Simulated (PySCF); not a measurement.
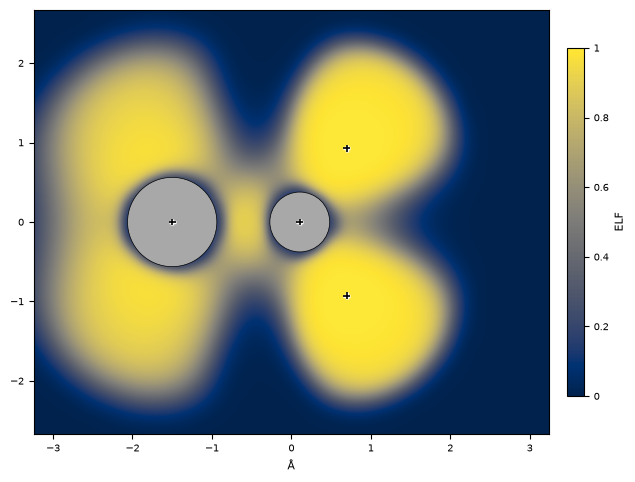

The electron localisation function on a plane through atoms (crosses mark nuclei in the plane; grey discs cover the cores).

These are results of PySCF 2.14.0, density-fitted response routines, DFT single point, gas phase, functional B3LYP, not measurements.

Candidates:
A. C3H4F2O
B. CH2S (SMILES C=S)
C. C6H12AsP (SMILES C[As+](C)P1CC=CC1) (charge +1, doublet)

Which system is this?

Candidate B: CH2S on the molecular plane, which holds C, S and H. C–S (1.61 Å): the ELF peaks at about 0.90 between the atoms, as expected for localised, covalent bonding. C–H (1.10 Å): the ELF climbs to about 1 towards the hydrogen, as it does in any bond to H (a covalent bond by its length).

Cost: 3 timed runs behind this (inputs of 4 to 20 atoms) took 1.9 s to 3.2 min of wall time each, on one thread of Intel Xeon at 2.5 GHz or Intel Xeon at 2.7 GHz. The hosts were shared with other jobs.
